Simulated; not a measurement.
**VAsS3: a trial structure relaxed**

Where does VAsS3 go from the start given, tetragonal perovskite type (P4mm, No. 99)?

Program: an electronic-structure code. Level of theory: DFT PBE, scalar-relativistic, plane waves, PAW. These are calculated values, not measurements.

## Step 1: The system as given

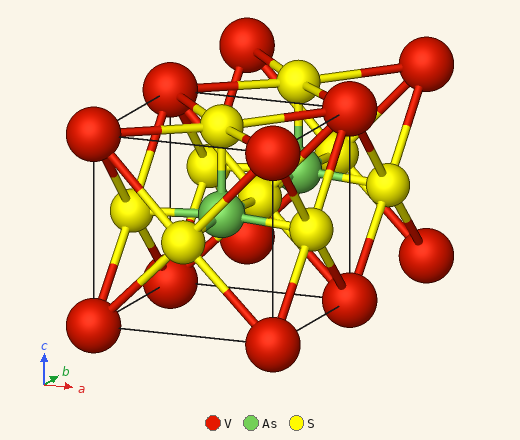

The starting structure, seen slightly off an axis (vanadium red, arsenic green, sulfur yellow). 1×2×1 cells are drawn. Atoms on the faces are drawn again on the opposite ones.

Structure file:

```cif
data_structure
_symmetry_space_group_name_H-M 'P4mm'
_symmetry_Int_Tables_number 99
_cell_length_a 4.3480
_cell_length_b 4.3480
_cell_length_c 4.4025
_cell_angle_alpha 90.000
_cell_angle_beta 90.000
_cell_angle_gamma 90.000
_cell_volume 83.23
loop_
_atom_site_label
_atom_site_type_symbol
_atom_site_symmetry_multiplicity
_atom_site_Wyckoff_symbol
_atom_site_fract_x
_atom_site_fract_y
_atom_site_fract_z
_atom_site_occupancy
V1 V 1 a 0.00000 0.00000 0.00000 1
As1 As 1 b 0.50000 0.50000 0.51500 1
S1 S 1 b 0.50000 0.50000 0.97500 1
S2 S 2 c 0.00000 0.50000 0.48500 1
```

## Step 2: A first look at the start

Contents of input.yaml:

```yaml
crystal:
  lattice:
    - [4.3479833668, 0.0, 0.0]
    - [0.0, 4.3479833668, 0.0]
    - [0.0, 0.0, 4.4024693739]
  atoms:
    - { symbol: V, position: [0.0, 0.0, 0.0], spin: 2.0 }
    - { symbol: As, position: [0.5, 0.5, 0.515] }
    - { symbol: S, position: [0.5, 0.5, 0.975] }
    - { symbol: S, position: [0.0, 0.5, 0.485] }
    - { symbol: S, position: [0.5, 0.0, 0.485] }
basis:
  ecutwfc: 420
kpoints:
  mp_grid: { grid: [4, 4, 4] }
hamiltonian:
  xc: pbe
scf:
  occupations: { method: gaussian, width: 0.1 }
  lower_state_search: "off"
output:
  forces: true
  stress: true
  eigenvalues: true
  populations: true
magnetization:
  spin_polarized: true
```

The run is started by

```bash
$ dft run input.yaml --threads 1 --pin off --max-ram 2560MiB --backend cpu --events-out ev --progress --plain --runs-dir out
```

What it wrote, shortened:

```text
Warning: RAYON_NUM_THREADS=1 ignored (pool sized by the plan → 1); use --threads N
[...]
Pseudopotentials: kind: paw
Pseudopotential: V, paw, valence charge 13, recommended cutoff 420 eV (normal), V.paw
Pseudopotential: As, paw, valence charge 15, recommended cutoff 420 eV (normal), As.paw
Pseudopotential: S, paw, valence charge 6, recommended cutoff 420 eV (normal), S.paw
Functional definition: PBE
[...]
Crystal: 5 atoms, lattice volume = 83.229 Å³
Basis set: ecut = 420 eV, 1615 PW (Γ), exchange–correlation on 60×60×60 points (8 copies of the dense FFT grid, shifted against one another)
Bands: 29, of which v1, the nominal top of the filled ones, is band 23 counted from 1 (22 counted from 0)
Symmetry: 8 space group operations
[...]
  atom   1  V      0.00000000     0.00000000     0.24369018
  atom   2  As    -0.00000000     0.00000000    -1.54074223
  atom   3  S      0.00000000     0.00000000     3.17989756
  atom   4  S     -0.00000000     0.00000000    -0.94141742
  atom   5  S     -0.00000000     0.00000000    -0.94141742
[...]
--- Stress (GPa, compression-positive) ---
       21.820194       0.000000      -0.000000
        0.000000      21.820194       0.000000
       -0.000000       0.000000      27.494332
  P = ⅓ Tr σ = 23.7116 GPa (237.116 kbar)
--- Band table (eV; the first three rows and the last of 36) ---
[...]
--- Löwdin populations: 5 sites ---
  site symbol       q [e]    m [muB]
     0      V     12.1680     3.1480
     1     As     14.2931     0.0303
     2      S      6.3638    -0.2010
     3      S      6.3463    -0.1762
     4      S      6.3463    -0.1762
  spilling = 0.010489 (of n_electrons = 46.000000)
```

It took 14 s on 1 thread of Arm Neoverse V2, shared host; peak memory 0.35 GiB.

Site by site:

```csv
atom,moment in the atom's sphere (μB),Löwdin electrons
V1,2.80,12.17
As2,0.01,14.29
S3,-0.11,6.36
S4,-0.11,6.35
S5,-0.11,6.35
```

The Löwdin counts miss 0.48 of the 46 electrons, which the atomic orbitals do not span, so they are no charges.

The probe gives pressure 23.7 GPa, largest force 3.18 eV/Å, gap on this mesh none (metal). With stress or forces this large, a rough relaxation on a coarse mesh goes ahead of the careful one.

[end of part 1 of 4]
